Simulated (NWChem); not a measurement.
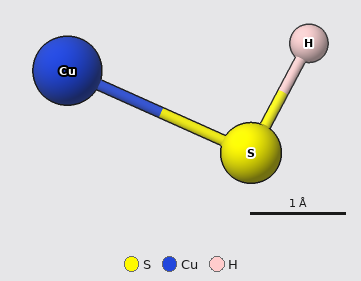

*The input geometry (ball-and-stick view, seen at a tilt). Sticks mark near contacts.*

**CuHS: single-point calculation**

CuHS, computed with M06-2X/STO-3G, RKS, dispersion D3(0) (NWChem 7.3.0).

The run did not end well.

## Input
```
start mol
title "CuHS energy"
memory total 2200 mb

geometry units angstroms noautosym nocenter noautoz
   S       -0.508300       0.592100      -0.225870
   Cu       1.313100       0.098100       0.734030
   H       -0.804800      -0.690200      -0.508170
end

basis "ao basis" spherical bse
   * library STO-3G
end

dft
   xc m06-2x
   disp vdw 3
   grid fine
   convergence energy 1e-08
   maxiter 100
   mulliken
   print low
end

task dft energy
```

Machine: 1 thread of Intel Xeon (Sapphire Rapids), 16 GiB of memory available, shared host.

Command:
```bash
nwchem mol.nw > mol.out
```

## What the program printed
```
Northwest Computational Chemistry Package (NWChem) 7.3.0
             --------------------------------------------------------

           Job information
           ---------------

    nwchem branch   = 7.3.0
    use scalapack   = T
    input           = mol.nw
    prefix          = mol.
    data base       = ./mol.db
    status          = startup
    nproc           =        1

           Memory information
           ------------------

    heap     =     72089594 doubles =      550.0 Mbytes
    stack    =     72089599 doubles =      550.0 Mbytes
    global   =    144179200 doubles =     1100.0 Mbytes (distinct from heap & stack)
    total    =    288358393 doubles =     2200.0 Mbytes
    verify   = yes
    hardfail = no

           Directory information
           ---------------------

  0 permanent = .
  0 scratch   = .

                                NWChem Input Module
                                -------------------

                                    CuHS energy
                                    -----------

 Scaling coordinates for geometry "geometry" by  1.889725989
 (inverse scale =  0.529177249)

                             Geometry "geometry" -> ""
                             -------------------------

 Output coordinates in angstroms (scale by  1.889725989 to convert to a.u.)

  No.       Tag          Charge          X              Y              Z
 ---- ---------------- ---------- -------------- -------------- --------------
    1 S                   16.0000    -0.50830000     0.59210000    -0.22587000
    2 Cu                  29.0000     1.31310000     0.09810000     0.73403000
    3 H                    1.0000    -0.80480000    -0.69020000    -0.50817000

      Atomic Mass
      -----------

      S                 31.972070
      Cu                62.929800
      H                  1.007825

 Effective nuclear repulsion energy (a.u.)     128.2088836527

            Nuclear Dipole moment (a.u.)
            ----------------------------
        X                 Y               Z
 ---------------- ---------------- ----------------
    55.0709616770    21.9743007130    32.4367308543

            XYZ format geometry
            -------------------
     3
 geometry
 S                    -0.50830000     0.59210000    -0.22587000
 Cu                    1.31310000     0.09810000     0.73403000
 H                    -0.80480000    -0.69020000    -0.50817000

 ==============================================================================
                                internuclear distances
 ------------------------------------------------------------------------------
       center one      |      center two      | atomic units |  angstroms
 ------------------------------------------------------------------------------
    2 Cu               |   1 S                |     4.00111  |     2.11730
    3 H                |   1 S                |     2.54370  |     1.34607
 ------------------------------------------------------------------------------
                         number of included internuclear distances:          2
 ==============================================================================

 ==============================================================================
                                 internuclear angles
 ------------------------------------------------------------------------------
        center 1       |       center 2       |       center 3       |  degrees
 ------------------------------------------------------------------------------
    2 Cu               |   1 S                |   3 H                |    93.57
 ------------------------------------------------------------------------------
                            number of included internuclear angles:          1
 ==============================================================================

 Summary of "ao basis" -> "" (spherical)
 ------------------------------------------------------------------------------
       Tag                 Description            Shells   Functions and Types
 ---------------- ------------------------------  ------  ---------------------
 *                           STO-3G                   on all atoms

                                 NWChem DFT Module
                                 -----------------

                                    CuHS energy

                      Basis "ao basis" -> "ao basis" (spherical)
                      -----
  [basis functions not shown]

 Summary of "ao basis" -> "ao basis" (spherical)
 ------------------------------------------------------------------------------
       Tag                 Description            Shells   Functions and Types
 ---------------- ------------------------------  ------  ---------------------
 S                           STO-3G                  5        9   3s2p
 Cu                          STO-3G                  8       18   4s3p1d
 H                           STO-3G                  1        1   1s

  Caching 1-el integrals
   Time after variat. SCF:      0.1

     ---------------------------------------------
      Total Density - Mulliken Population Analysis
     ---------------------------------------------

    Atom       Charge   Shell Charges
 -----------   ------   -------------------------------------------------------
    1 S   16    17.50   2.00  2.00  5.99  1.96  5.55
    2 Cu  29    26.73   2.00  2.00  6.00  2.00  5.99  1.93  5.32  1.50
    3 H    1     1.78   1.78
   Time prior to 1st pass:      0.1

           Memory utilization after 1st SCF pass:
           Heap Space remaining (MW):       37.13            37132618
          Stack Space remaining (MW):       72.09            72089316

   convergence    iter        energy       DeltaE   RMS-Dens  Diis-err    time
 ---------------- ----- ----------------- --------- --------- ---------  ------
 d= 0,ls=0.0,diis     1  -2000.5833713456 -2.13D+03  2.91D-01  9.18D+01     0.4
 d= 0,ls=0.0,diis     2  -2004.0982106467 -3.51D+00  3.51D-01  1.01D+01     0.6
 d= 0,ls=0.0,diis     3  -1992.1118907022  1.20D+01  3.56D-01  2.59D+00     0.8
 d= 0,ls=0.0,diis     4  -2004.4468902695 -1.23D+01  1.80D-02  1.12D+01     1.0
 d= 0,ls=0.0,diis     5  -2004.9450552047 -4.98D-01  1.39D-03  1.26D+01     1.2
  Resetting Diis
 d= 0,ls=0.0,diis     6  -2004.9792547117 -3.42D-02  4.04D-04  1.27D+01     1.4
 d= 0,ls=0.0,diis     7  -2004.9663798517  1.29D-02  3.61D-01  1.27D+01     1.7
 d= 0,ls=0.0,diis     8  -1992.0565158211  1.29D+01  3.54D-01  2.03D+00     1.9
 d= 0,ls=0.0,diis     9  -2004.2646210498 -1.22D+01  1.99D-02  1.07D+01     2.1
 d= 0,ls=0.0,diis    10  -2004.7878820912 -5.23D-01  2.20D-02  1.22D+01     2.4
 d= 0,ls=0.0,diis    11  -2005.4632267935 -6.75D-01  5.67D-02  1.36D+01     2.6
 d= 0,ls=0.0,diis    12  -2007.5475473726 -2.08D+00  2.61D-02  1.58D+01     2.8
 d= 0,ls=0.0,diis    13  -2006.6139610473  9.34D-01  1.94D-03  1.53D+01     3.1
 d= 0,ls=0.0,diis    14  -2006.6145483095 -5.87D-04  7.52D-03  1.53D+01     3.3
 d= 0,ls=0.0,diis    15  -2006.3551142620  2.59D-01  2.50D-02  1.50D+01     3.6
 d= 0,ls=0.0,diis    16  -2007.2067515414 -8.52D-01  2.78D-02  1.55D+01     3.8
 d= 0,ls=0.0,diis    17  -2008.1850639316 -9.78D-01  6.31D-02  1.57D+01     4.0
 d= 0,ls=0.5,diis    18  -2010.6251603531 -2.44D+00  3.45D-01  1.26D+01     4.3
 d= 0,ls=0.5,diis    19  -1992.0951790439  1.85D+01  3.54D-01  2.29D+00     4.5
 d= 0,ls=0.5,diis    20  -2008.9045977318 -1.68D+01  2.43D-02  1.47D+01     4.7
 d= 0,ls=0.5,diis    21  -2007.8554929748  1.05D+00  3.43D-02  1.64D+01     5.0
 d= 0,ls=0.5,diis    22  -2006.4100131244  1.45D+00  2.57D-02  1.68D+01     5.2
 d= 0,ls=0.5,diis    23  -2005.4392189348  9.71D-01  1.58D-02  1.50D+01     5.4
 d= 0,ls=0.5,diis    24  -2005.8848609260 -4.46D-01  1.21D-02  1.48D+01     5.7
 d= 0,ls=0.5,diis    25  -2005.4869964699  3.98D-01  1.40D-02  1.41D+01     5.9
 d= 0,ls=0.5,diis    26  -2005.9768853663 -4.90D-01  1.05D-02  1.47D+01     6.1
 d= 0,ls=0.5,diis    27  -2005.5922985054  3.85D-01  1.31D-02  1.41D+01     6.4
 d= 0,ls=0.5,diis    28  -2005.1647954239  4.28D-01  7.08D-03  1.34D+01     6.6
 d= 0,ls=0.5,diis    29  -2004.9509848622  2.14D-01  3.60D-01  1.28D+01     6.9
 d= 0,ls=0.5,diis    30  -1992.0869710994  1.29D+01  3.64D-01  2.17D+00     7.1
 d= 0,ls=0.5,diis    31  -2005.7825952477 -1.37D+01  9.83D-03  1.41D+01     7.3
 d= 0,ls=0.5,diis    32  -2006.1501370514 -3.68D-01  1.54D-02  1.46D+01     7.6
 d= 0,ls=0.5,diis    33  -2005.5839932959  5.66D-01  6.54D-03  1.43D+01     7.8
 d= 0,ls=0.5,diis    34  -2005.7954682917 -2.11D-01  1.16D-03  1.42D+01     8.0
 d= 0,ls=0.5,diis    35  -2005.7835407626  1.19D-02  1.11D-02  1.41D+01     8.3
 d= 0,ls=0.5,diis    36  -2005.3862660450  3.97D-01  6.78D-03  1.36D+01     8.5
 d= 0,ls=0.5,diis    37  -2005.1576802693  2.29D-01  4.92D-03  1.32D+01     8.7
 d= 0,ls=0.5,diis    38  -2005.0021002050  1.56D-01  2.09D-03  1.28D+01     9.0
 d= 0,ls=0.5,diis    39  -2004.9774235927  2.47D-02  3.11D-03  1.28D+01     9.2
 d= 0,ls=0.5,diis    40  -2004.9196769471  5.77D-02  3.61D-01  1.27D+01     9.4
 d= 0,ls=0.5,diis    41  -1992.0591834971  1.29D+01  3.44D-01  2.41D+00     9.7
 d= 0,ls=0.5,diis    42  -2010.5917947182 -1.85D+01  1.26D-02  9.91D+00     9.9
 d= 0,ls=0.5,diis    43  -2010.8561052611 -2.64D-01  2.87D-02  9.60D+00    10.2
 d= 0,ls=0.5,diis    44  -2010.4305788674  4.26D-01  1.53D-02  1.02D+01    10.4
 d= 0,ls=0.5,diis    45  -2010.2245593038  2.06D-01  4.99D-02  1.02D+01    10.6
 d= 0,ls=0.5,diis    46  -2009.8668329468  3.58D-01  2.89D-02  1.06D+01    10.9
 d= 0,ls=0.5,diis    47  -2009.3272537958  5.40D-01  2.01D-02  1.22D+01    11.1
 d= 0,ls=0.5,diis    48  -2008.7140114243  6.13D-01  3.64D-02  1.37D+01    11.3
 d= 0,ls=0.5,diis    49  -2007.3500639381  1.36D+00  2.37D-02  1.57D+01    11.6
 d= 0,ls=0.5,diis    50  -2006.5577249447  7.92D-01  1.78D-02  1.52D+01    11.8
 d= 0,ls=0.5,diis    51  -2006.0739036339  4.84D-01  3.58D-01  1.44D+01    12.0
 d= 0,ls=0.5,diis    52  -1992.1712817623  1.39D+01  3.63D-01  2.65D+00    12.3
 d= 0,ls=0.5,diis    53  -2006.5901098151 -1.44D+01  1.41D-02  1.45D+01    12.5
 d= 0,ls=0.5,diis    54  -2006.0778578393  5.12D-01  1.37D-02  1.43D+01    12.7
 d= 0,ls=0.5,diis    55  -2005.5795010261  4.98D-01  1.32D-02  1.38D+01    13.0
 d= 0,ls=0.5,diis    56  -2005.1406854813  4.39D-01  8.85D-03  1.33D+01    13.2
 d= 0,ls=0.5,diis    57  -2004.8727581171  2.68D-01  3.03D-03  1.27D+01    13.5
 d= 0,ls=0.5,diis    58  -2004.7947863549  7.80D-02  3.11D-03  1.24D+01    13.7
 d= 0,ls=0.5,diis    59  -2004.7092988685  8.55D-02  8.67D-03  1.22D+01    13.9
 d= 0,ls=0.5,diis    60  -2004.9653569470 -2.56D-01  7.64D-03  1.27D+01    14.2
 d= 0,ls=0.5,diis    61  -2005.2036221575 -2.38D-01  8.96D-03  1.32D+01    14.4
 d= 0,ls=0.5,diis    62  -2005.4990299857 -2.95D-01  3.63D-01  1.37D+01    14.6
 d= 0,ls=0.5,diis    63  -1992.0615809409  1.34D+01  3.48D-01  2.42D+00    14.9
 d= 0,ls=0.5,diis    64  -2013.2152780926 -2.12D+01  2.34D-02  4.03D+00    15.1
 d= 0,ls=0.5,diis    65  -2012.8930795936  3.22D-01  6.95D-03  5.47D+00    15.3
 d= 0,ls=0.5,diis    66  -2013.0160089037 -1.23D-01  1.61D-02  4.93D+00    15.6
 d= 0,ls=0.5,diis    67  -2012.6986921531  3.17D-01  7.69D-03  6.32D+00    15.8
 d= 0,ls=0.5,diis    68  -2012.6449732420  5.37D-02  3.65D-03  6.64D+00    16.1
 d= 0,ls=0.5,diis    69  -2012.6541554610 -9.18D-03  2.48D-03  6.63D+00    16.3
 d= 0,ls=0.5,diis    70  -2012.6348597963  1.93D-02  3.24D-02  6.72D+00    16.5
 d= 0,ls=0.5,diis    71  -2011.6680365195  9.67D-01  2.23D-02  1.06D+01    16.8
 d= 0,ls=0.5,diis    72  -2010.8886724139  7.79D-01  2.00D-02  1.31D+01    17.0
 d= 0,ls=0.5,diis    73  -2010.1276321665  7.61D-01  3.53D-01  1.50D+01    17.2
 d= 0,ls=0.5,diis    74  -1992.9712011794  1.72D+01  2.02D-01  1.93D+01    17.5
 d= 0,ls=0.5,diis    75  -2006.7457849323 -1.38D+01  8.43D-02  5.70D+01    17.7
 d= 0,ls=0.5,diis    76  -2010.6756736463 -3.93D+00  7.06D-02  2.26D+01    17.9
 d= 0,ls=0.5,diis    77  -2013.4545230037 -2.78D+00  7.43D-02  8.65D+00    18.2
 d= 0,ls=0.5,diis    78  -2015.2451712267 -1.79D+00  3.80D-02  1.79D+00    18.4
 d= 0,ls=0.5,diis    79  -2015.6891603021 -4.44D-01  2.55D-02  3.28D-01    18.7
 d= 0,ls=0.5,diis    80  -2015.8056507150 -1.16D-01  1.53D-02  7.73D-02    18.9
 d= 0,ls=0.5,diis    81  -2015.8304559403 -2.48D-02  7.14D-03  6.63D-02    19.1
 d= 0,ls=0.5,diis    82  -2015.8383352711 -7.88D-03  4.56D-03  5.88D-02    19.4
 d= 0,ls=0.5,diis    83  -2015.8446856285 -6.35D-03  7.33D-03  4.30D-02    19.6
 d= 0,ls=0.5,diis    84  -2015.8516395225 -6.95D-03  8.61D-03  3.12D-02    19.8
 d= 0,ls=0.5,diis    85  -2015.8602567083 -8.62D-03  4.88D-03  9.40D-03    20.1
 d= 0,ls=0.5,diis    86  -2015.8631782645 -2.92D-03  3.67D-03  2.94D-03    20.3
 d= 0,ls=0.5,diis    87  -2015.8644128800 -1.23D-03  1.90D-03  8.29D-04    20.5
 d= 0,ls=0.5,diis    88  -2015.8648096901 -3.97D-04  1.35D-03  2.87D-04    20.8
 d= 0,ls=0.5,diis    89  -2015.8649965422 -1.87D-04  1.05D-03  1.12D-04    21.0
 d= 0,ls=0.5,diis    90  -2015.8651022191 -1.06D-04  7.12D-04  5.63D-05    21.2
 d= 0,ls=0.5,diis    91  -2015.8651606226 -5.84D-05  6.28D-04  3.63D-05    21.5
 d= 0,ls=0.5,diis    92  -2015.8652071642 -4.65D-05  1.97D-04  3.02D-05    21.7
 d= 0,ls=0.5,diis    93  -2015.8652098737 -2.71D-06  9.05D-04  2.70D-05    22.0
 d= 0,ls=0.5,diis    94  -2015.8651549240  5.49D-05  1.41D-03  2.33D-05    22.2
 d= 0,ls=0.5,diis    95  -2015.8650739666  8.10D-05  3.22D-03  2.00D-05    22.4
 d= 0,ls=0.5,diis    96  -2015.8649183461  1.56D-04  1.77D-03  1.63D-05    22.7
 d= 0,ls=0.5,diis    97  -2015.8648549542  6.34D-05  2.35D-03  9.95D-06    22.9
 d= 0,ls=0.5,diis    98  -2015.8647909738  6.40D-05  9.73D-04  6.33D-06    23.1
 d= 0,ls=0.5,diis    99  -2015.8647742898  1.67D-05  5.43D-04  2.93D-06    23.4
 d= 0,ls=0.5,diis   100  -2015.8647670973  7.19D-06  7.63D-04  1.80D-06    23.6

      Calculation failed to converge
      ------------------------------

         Total DFT energy =    -2015.864759134496
      One electron energy =    -3057.649765271646
           Coulomb energy =     1006.654663088129
    Exchange-Corr. energy =      -93.078539865914
 Nuclear repulsion energy =      128.208883652712

    Dispersion correction =       -0.000000737776

 Numeric. integr. density =       46.000000222426

     Total iterative time =     23.7s

     ---------------------------------------------
      Total Density - Mulliken Population Analysis
     ---------------------------------------------

    Atom       Charge   Shell Charges
 -----------   ------   -------------------------------------------------------
    1 S   16    15.94   2.00  2.00  5.96  1.89  4.10
    2 Cu  29    29.08   2.00  2.00  6.00  2.00  5.95  1.92  1.43  7.79
    3 H    1     0.98   0.98

     -------------------------------------------
      Total Density - Lowdin Population Analysis
     -------------------------------------------

    Atom       Charge   Shell Charges
 -----------   ------   -------------------------------------------------------
    1 S   16    15.81   2.00  2.00  5.93  1.74  4.14
    2 Cu  29    29.20   2.00  2.00  6.00  2.00  5.92  1.90  1.59  7.80
    3 H    1     1.00   1.00
 ------------------------------------------------------------------------
 dft energy failed                                                                                  0
 ------------------------------------------------------------------------
 ------------------------------------------------------------------------
  current input line :
    25: task dft energy
 ------------------------------------------------------------------------
 ------------------------------------------------------------------------
 This type of error is most commonly associated with calculations not reaching convergence criteria
 ------------------------------------------------------------------------

0:dft energy failed:Received an Error in Communication
  Errorcode: -1
```

## What the run reported

| quantity | value |
| --- | --- |
| outcome | not converged |
| wall time | 25 s |
| peak memory | 0.12 GiB |

## What went wrong

The run did not converge. Its last values are not results. Notes on the run: dft energy failed.
